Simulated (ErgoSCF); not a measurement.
# InH3F− (SMILES [H][In-]([H])([H])[F]): UKT2/STO-3G

Aim: the energy change on altering one bond length of InH3F− at UKT2/STO-3G, from 2 runs. 

Program for the calculation: ErgoSCF 3.8.

7 further runs of the same task are left out: 2 that didn't finish, 5 set aside as unsound or not needed.

### 1 The system as given

InH3F−: 5 atoms, total charge -1, spin state singlet. As SMILES, `[H][In-]([H])([H])[F]`. Geometry: a GFN2-xTB relaxation, a rough one for these elements and not checked as a minimum.

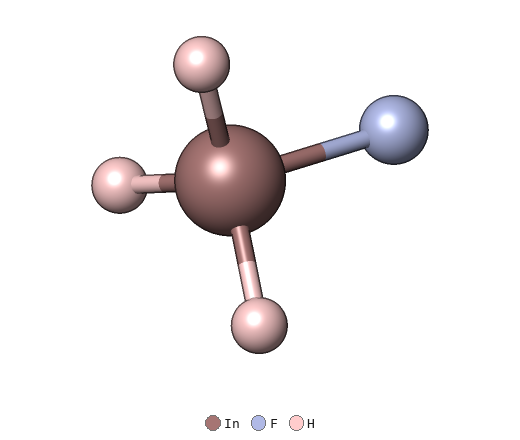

Viewed from a chosen angle; indium brown, fluorine light blue, hydrogen pink.

### 2 A single-point energy at UKT2/STO-3G

mol.xyz

```xyz
5
FH3In
In     0.001730     0.003130    -0.134360
F      0.009540    -0.019260     1.883540
H      1.643850     0.009670    -0.593190
H     -0.832240     1.425350    -0.564970
H     -0.822880    -1.418880    -0.591010
```

job.ego

```
set_nthreads("env")
molecule "mol.xyz"
XC.type = "Turbo"
scf.starting_guess_disturbance = 0.02
scf.convergence_threshold = 1e-06
scf.output_mulliken_pop = 1
basis = "STO-3G"
scf.max_number_of_iterations = 150
tmpdir = "."
charge = -1
scf.force_unrestricted = 1
scf.use_diagonalization = 1
run "KT2"
```

The basis set STO-3G is read from a file made from the Basis Set Exchange's data (not shown).

Started as:

```sh
$ ergo job.ego
```

Output, shortened:

```text
[...]
INDF Weighted mixed functional:
[...]
INSC Energy   1 =      -5903.82817298357
[...]
INDE E_LUMO =          0.46749675944
[...]
INSC Energy  14 =      -5802.23748795796  ( diff     -0.000000000112777 )
[...]
RESC CONVERGED after  14 iterations.
RESC FINAL ENERGY:      -5802.23748795796
RESC FINAL <S2> =          0.00000000001
[...]
INSC SCF: dipole_moment_x [atomic units] =       0.00152512
INSC SCF: dipole_moment_y [atomic units] =       0.00497171
INSC SCF: dipole_moment_z [atomic units] =      -0.25886664
[...]
```

It took 9.6 s on 1 thread of Intel Xeon at 2.50GHz (Skylake/Cascade Lake), shared host.

### 3 The distorted shape, same level

input.xyz

```xyz
5

In    -0.001004     0.010967    -0.840672
F      0.009540    -0.019260     1.883540
H      1.641116     0.017507    -1.299502
H     -0.834974     1.433187    -1.271282
H     -0.825614    -1.411043    -1.297322
```

input.ego

```
set_nthreads(1)
molecule "input.xyz"
basis = "STO-3G"
XC.type = "Turbo"
scf.max_number_of_iterations = 150
scf.force_unrestricted = 1
scf.output_mulliken_pop = 1
scf.convergence_threshold = 1e-06
tmpdir = "."
charge = -1
scf.use_diagonalization = 1
scf.starting_guess_disturbance = 0.02
run "KT2"
```

The basis set STO-3G is read from a file made from the Basis Set Exchange's data (not shown).

Started as:

```sh
$ ergo < input.ego
```

Output, shortened:

```text
[...]
INDF Weighted mixed functional:
[...]
INSC Energy   1 =      -5903.62007769807
[...]
INDE E_LUMO =          0.32735018005
[...]
INSC Energy  36 =      -5802.15401115677  ( diff     -0.000000000062755 )
[...]
RESC CONVERGED after  36 iterations.
RESC FINAL ENERGY:      -5802.15401115677
RESC FINAL <S2> =          0.00000000006
[...]
INSC SCF: dipole_moment_x [atomic units] =       0.00297759
INSC SCF: dipole_moment_y [atomic units] =      -0.00272518
INSC SCF: dipole_moment_z [atomic units] =       0.35716459
[...]
```

Run time: 23 s. Hardware: 1 thread of Intel Xeon at 2.50GHz (Skylake/Cascade Lake), shared host.

### 4 Outcome

At UKT2/STO-3G:

| quantity | value |
| --- | --- |
| first shape: total energy | -5802.23749 Eh |
| distorted shape: total energy | -5802.15401 Eh |
| energy change with the In1–F2 bond stretched from 2.018 to 2.724 Å | 2.272 eV |

With the In1–F2 bond stretched from 2.018 to 2.724 Å the energy rises by 2.27 eV (52 kcal/mol). The first shape isn't relaxed at this level, so the change isn't measured from a minimum. The minimal basis adds a large error of its own. Relativity is left out (first shape) although the molecule holds a heavy atom. Mulliken charges (distorted shape) run from -0.33 on F2 to -0.01 on In1. Relativity is left out (distorted shape) although the molecule holds a heavy atom.
